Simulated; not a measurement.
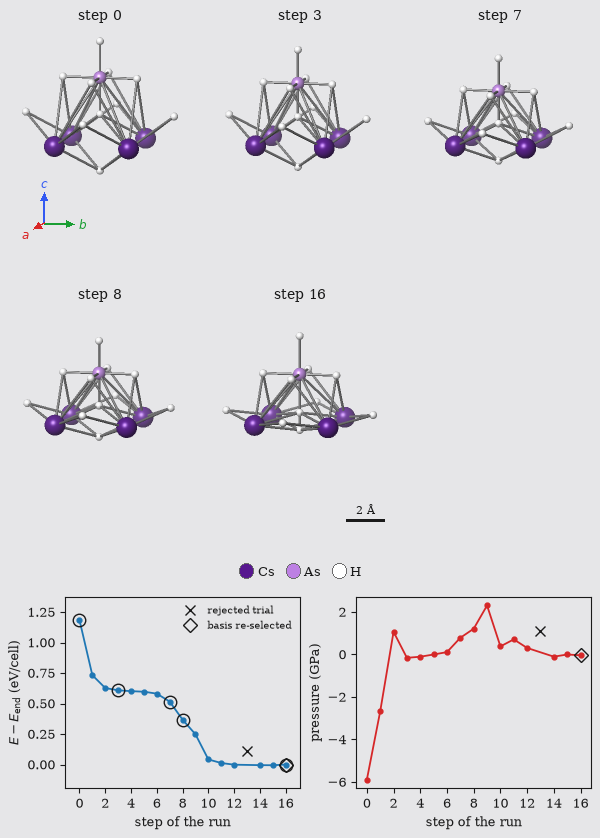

Frames of a relaxation of a crystal of CsAsH₄ (built on the RbAlF4-123 type type), marked on the history of the run. Style: ball-and-stick. Shown: the atoms within 4.2 Å of the atom that moves most (axes of the cell of the calculation), slightly off an axis.

All numbers below come from DFT, PBEsol, plane waves, PAW.

The input:
```yaml
crystal:
  lattice:
    - [4.01858062, 0.0, 0.0]
    - [0.0, 4.01858062, 0.0]
    - [0.0, 0.0, 6.91319972]
  atoms:
    - { symbol: Cs, position: [0.0, 0.0, 0.0] }
    - { symbol: As, position: [0.5, 0.5, 0.5] }
    - { symbol: H, position: [0.5, 0.5, 0.78163173] }
    - { symbol: H, position: [0.5, 0.5, 0.21836827] }
    - { symbol: H, position: [0.5, 0.0, 0.5] }
    - { symbol: H, position: [0.0, 0.5, 0.5] }
kpoints:
  mp_grid: { grid: [6, 6, 4] }
hamiltonian:
  xc: pbesol
scf:
  occupations: { method: fermi_dirac, width: 0.03 }
relax:
  f_tol: 0.01
  cell: {}
  max_steps: 120
```

Run as
```bash
dft run input.yaml --threads 2 --pin off --max-ram 2211MiB --backend cpu --events-out ev --progress --plain --runs-dir out
```

Describe the path.

Answer. After 14 accepted moves (16 points after the start) the energy has fallen by 1.185 eV per cell of the calculation. Largest force component: 0.54 eV/Å at the start, 0.0013 eV/Å at the end. Pressure: −5.90 GPa at the start and −0.04 GPa at the end. The line search rejected the trial step at point 13 of the run. The SCF was repeated once at an unchanged geometry on a basis and grid sized afresh for the cell, which shifted the energy by 5.5 meV per cell of the calculation at most. The largest moves relative to the cell, 0.63 Å, are those of H3 and H4. H4 goes along −c. Cs and As stay in place. Cell: a = b 4.019 → 3.976 Å (−1.1 %), c 6.913 → 5.022 Å (−27.4 %). Volume −28.9 %. Among the contacts that change: H3–H4 3.019 → 0.931 Å, Cs1–H5 3.998 → 3.203 Å, Cs1–As2 4.475 → 3.770 Å, Cs1–H3 3.218 → 2.850 Å. Bond angles that change, for instance: Cs1–H4–Cs1 124.0° → 161.2°, Cs1–H4–Cs1 77.3° → 88.5°. The space group stays P4/mmm (No. 123). Cost: 63 s on 2 threads of Arm Neoverse N1, with other jobs on the host, peak memory 0.42 GiB. From step 0 to 3: H atoms move most (0.03 Å), volume −22.5 %, energy −0.576 eV per cell of the calculation. From step 3 to 7: H atoms move most (0.17 Å), volume −7.7 %, energy −92.3 meV per cell of the calculation. From step 7 to 8: H atoms move most (0.10 Å), volume −3.0 %, energy −0.148 eV per cell of the calculation. From step 8 to 16: H atoms move most (0.35 Å), volume +2.6 %, energy −0.368 eV per cell of the calculation.

```csv
step,"E − E(0), meV/atom","largest force component, eV/Å","pressure, GPa","volume, Å³/atom",note
0,0.00,0.5450,-5.90,18.607,
1,-75.40,0.1622,-2.68,16.223,
2,-92.92,0.0100,1.06,14.123,
3,-96.04,0.0073,-0.16,14.413,
4,-97.20,0.0138,-0.11,14.233,
5,-97.96,0.0030,0.00,14.014,
6,-100.60,0.0315,0.11,13.761,
7,-111.43,0.3133,0.78,13.297,
8,-136.13,0.6817,1.21,12.894,
9,-156.13,0.8561,2.30,12.415,
10,-190.46,0.4552,0.38,12.902,
11,-195.35,0.2577,0.71,12.865,
12,-197.63,0.0829,0.31,13.122,
13,-178.97,1.8893,1.11,13.351,rejected
14,-198.27,0.0413,-0.11,13.245,
15,-198.37,0.0034,0.00,13.232,
16,-197.46,0.0013,-0.04,13.232,"same geometry, new basis"
```
